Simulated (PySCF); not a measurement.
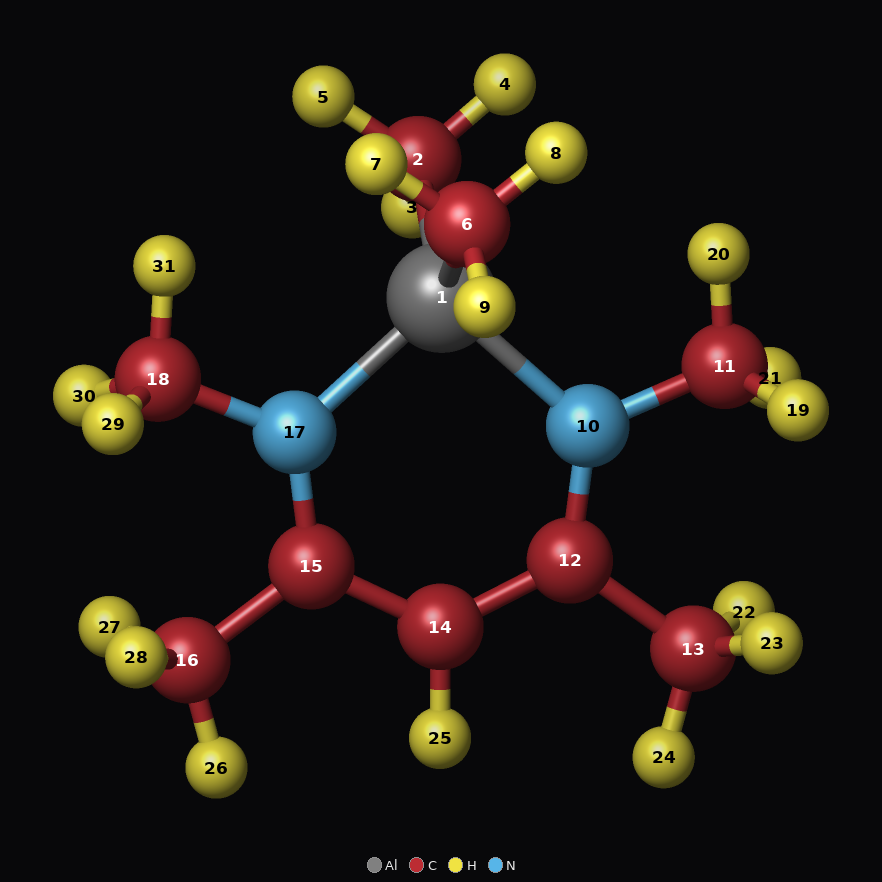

Atoms carry their numbers in the input. The computed structure is the end point of a PBE0-D3(BJ)/def2-SVP optimisation. No frequency run is at hand to confirm it as a minimum.

Which atoms are bonded, and how long are the bonds? Leave out bonds to hydrogen.

| bond | length (Å) |
| --- | --- |
| Al1–C2 | 1.978 |
| Al1–C6 | 1.977 |
| Al1–N10 | 1.927 |
| Al1–N17 | 1.928 |
| N10–C11 | 1.447 |
| N10–C12 | 1.327 |
| C12–C13 | 1.503 |
| C12–C14 | 1.406 |
| C14–C15 | 1.406 |
| C15–C16 | 1.503 |
| C15–N17 | 1.327 |
| N17–C18 | 1.447 |

Time and hardware: the PBE0-D3(BJ)/def2-SVP geometry optimisation behind this (31 atoms in its input) took 7.4 min on 2 threads of AMD EPYC 9R45, with a peak memory of 2.1 GiB. The host was shared with other jobs, which can slow a run.
